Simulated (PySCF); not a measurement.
**Run report: CH7NOSi2, NMR shielding calculation**

- system: CH7NOSi2, SMILES NC(=O)[SiH2][SiH3]
- method: GIAO PBE0/pcSseg-1 NMR shielding, non-relativistic, gas phase (PySCF 2.14.0)

The geometry comes from this level: GFN2-xTB, MD frame at 425 fs, 300 K. It belongs to a series of runs on one base structure; here: MD frame at 425 fs, 300 K. Figures and captions count atoms from 1; the log counts them from 0 in places.

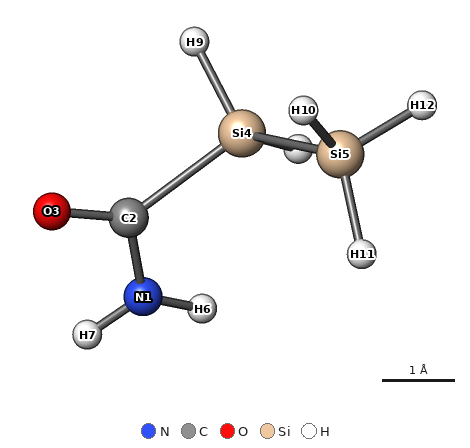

*The structure as given in the input (ball-and-stick view, seen at a tilt; atoms are numbered from 1 in the order of the input).*

Bond lengths as drawn: C–N 1.38 Å, C–O 1.21 Å, C–Si 1.97 Å, H–N 0.97 to 1.05 Å, H–Si 1.37 to 1.49 Å and Si–Si 2.30 Å.

## Input file
```
{"job": {"kind": "nmr", "xc": "PBE0", "basis": "pcSseg-1", "pop": false}, "charge": 0, "multiplicity": 1}
N     -2.354000    -0.761900    -0.425300
C     -1.540800    -0.857100     0.682400
O     -1.472600    -1.938900     1.231100
Si    -0.646700     0.854500     1.085700
Si     1.506300     1.024500     0.298900
H     -2.594400     0.119200    -0.942900
H     -2.957400    -1.498800    -0.583500
H     -1.444900     1.954900     0.521200
H     -1.039600     0.983600     2.515900
H      2.422500     0.326900     1.106100
H      1.714600     0.565500    -1.081400
H      1.810600     2.354900     0.428500
```

The first line tells a small driver script what to run in PySCF; the rest is the geometry in Å.

Run on 1 CPU thread, shared host.

Run as:
```bash
OMP_NUM_THREADS=1 python <driver script> task.json out
```

## Log
```
coarse grid: 10824 points
cycle   1  E = -750.6127236730  dE =  4.674e-01  |g| = 8.073e-01  |ddm| = 3.056e+00
cycle   2  E = -749.8522660894  dE =  7.605e-01  |g| = 2.032e+00  |ddm| = 2.506e+00
cycle   3  E = -750.7392415607  dE = -8.870e-01  |g| = 1.722e-01  |ddm| = 2.115e+00
cycle   4  E = -750.7426225305  dE = -3.381e-03  |g| = 1.267e-01  |ddm| = 1.981e-01
cycle   5  E = -750.7458087130  dE = -3.186e-03  |g| = 1.329e-02  |ddm| = 8.653e-02
cycle   6  E = -750.7458523517  dE = -4.364e-05  |g| = 4.527e-03  |ddm| = 1.839e-02
cycle   7  E = -750.7458572297  dE = -4.878e-06  |g| = 1.339e-03  |ddm| = 5.667e-03
final grid: 94864 points
cycle   8  E = -750.7809692630  dE =  4.186e-06  |g| = 1.275e-02  |ddm| = 1.553e-02
cycle   9  E = -750.7808617259  dE =  1.075e-04  |g| = 2.701e-02  |ddm| = 2.451e-02
cycle  10  E = -750.7809990260  dE = -1.373e-04  |g| = 1.281e-03  |ddm| = 1.782e-02
cycle  11  E = -750.7809993943  dE = -3.683e-07  |g| = 1.902e-04  |ddm| = 1.390e-03
cycle  12  E = -750.7809994022  dE = -7.840e-09  |g| = 4.382e-05  |ddm| = 2.212e-04
cycle  13  E = -750.7809994026  dE = -3.788e-10  |g| = 2.027e-05  |ddm| = 6.479e-05
```

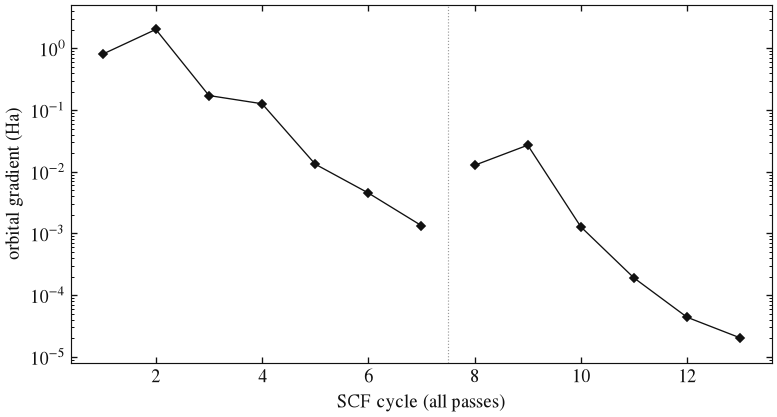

*Convergence of the self-consistent field: orbital gradient against the SCF cycle. The dotted line marks the change from a coarse to the final integration grid.*

The first 7 cycles use a coarse grid, the final grid takes over at cycle 8, and the field converges after 13 cycles in all.

```
converged SCF energy = -750.7809994026

GIAO shielding tensors (ppm)
atom      isotropic    diamagn.    paramagn.     s11        s22        s33       span
  0 N      121.631     320.154    -198.523      5.873    128.320    230.700    224.827
  1 C        6.770     249.824    -243.054    -81.360      6.019     95.651    177.011
  2 O     -168.944     399.214    -568.159   -552.082   -252.420    297.669    849.751
  3 Si     441.291     880.155    -438.863    398.995    434.844    490.035     91.040
  4 Si     472.965     880.667    -407.703    450.882    478.525    489.486     38.604
  5 H       25.562      30.474      -4.913     21.586     24.082     31.018      9.433
  6 H       27.982      32.056      -4.074     22.427     25.590     35.928     13.501
  7 H       27.696      29.952      -2.256     24.308     26.530     32.250      7.942
  8 H       27.270      27.781      -0.511     24.429     25.477     31.904      7.475
  9 H       29.002      29.903      -0.901     25.373     26.583     35.050      9.677
 10 H       28.110      29.210      -1.101     24.819     26.190     33.320      8.502
 11 H       29.685      30.351      -0.665     25.951     27.077     36.027     10.076
```

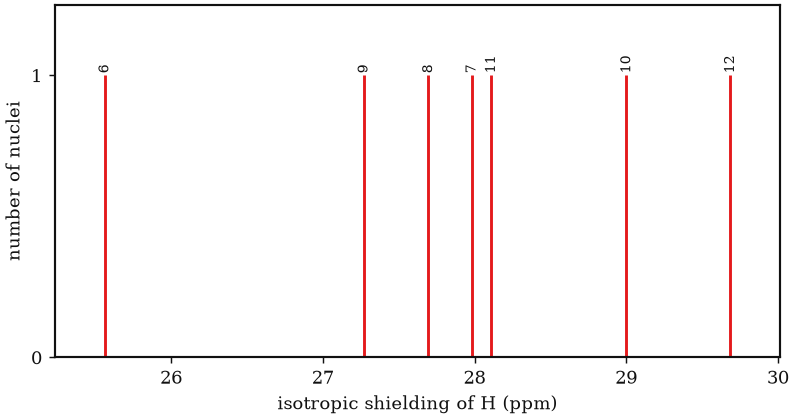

*Isotropic shieldings of the hydrogen nuclei in this fixed geometry, labelled by atom number; shielding grows to the right, so chemical shift grows to the left.*

The least shielded is H6 (25.6 ppm), the most shielded H12 (29.7 ppm).

## Results in brief

| quantity | value |
| --- | --- |
| outcome | converged |
| total energy | −750.780999 hartree |
| HOMO | −7.06 eV |
| LUMO | −0.56 eV |
| dipole moment | 3.53 D |
| isotropic shielding, N | 121.6 ppm |
| isotropic shielding, C | 6.8 ppm |
| isotropic shielding, O | −168.9 ppm |
| isotropic shielding, Si | 441.3 to 473.0 ppm |
| isotropic shielding, H | 25.6 to 29.7 ppm |
| wall time | 26 s |
| peak memory | 0.71 GiB |

Hardware: one thread of Intel Xeon at 2.5 GHz. The machine was shared with other jobs.
